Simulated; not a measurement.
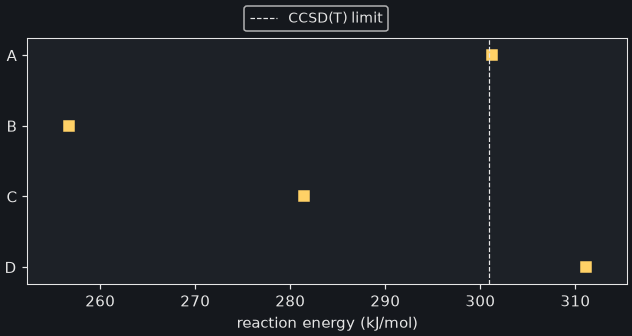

Electronic reaction energy of C₂H₇ClOSi (CO[SiH](C)Cl) → CH₃ClSi (C[Si]Cl) [singlet] + CH₄O (CO) (SMILES in brackets) at several levels (functionals in def2-TZVPP unless a basis is named), isolated molecules at PBE0-D4 triple-zeta geometries, minima by their frequencies, no zero-point or thermal terms. The line is frozen-core CCSD(T) at the basis limit (MP2 extrapolated from triple and quadruple zeta, plus CCSD(T) less MP2 in a smaller set). RPA holds a correlation term that converges slowly with the basis, so part of the distance to the limit is basis error.

The letters stand for BHLYP, BLYP, LDA (SPW92) and RPA. Which is which?

A: BHLYP (301.3 kJ/mol); B: BLYP (256.7 kJ/mol); C: RPA (281.4 kJ/mol); D: LDA (SPW92) (311.1 kJ/mol).

Caveats: one conformer of each flexible molecule.
